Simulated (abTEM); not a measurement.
# Rocking curve of the 110 reflection of CO₂

CO₂ (space group P4₂/mnm, No. 136), with a = 5.154 Å and c = 2.144 Å. A beam of 200 keV electrons is tilted in steps through the Bragg condition of 110 (1.0 on the axis, a tilt of 3.44 mrad), in a multislice simulation (abTEM) with the atoms at rest. It is also turned 55 mrad off the zone axis [001], so that at the Bragg condition 67 % or more of the intensity stays in the row of reflections through the direct beam and 110.

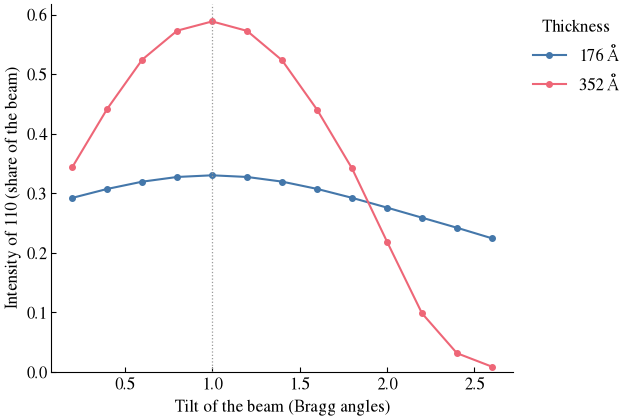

Behind 176 Å the curve is a single broad hump of 33 %. Behind 352 Å the highest value shown is 59 %, at the Bragg condition. The potential includes the change by bonding. With free atoms alone the curve for 352 Å would differ by up to 3 % of its highest value; such differences let electron diffraction measure bonding. The run says nothing on whether this crystal structure is the stable one.

The run (abTEM, rocking curves, CO2) took 61 s on 1 thread of Arm Neoverse N1, shared host.
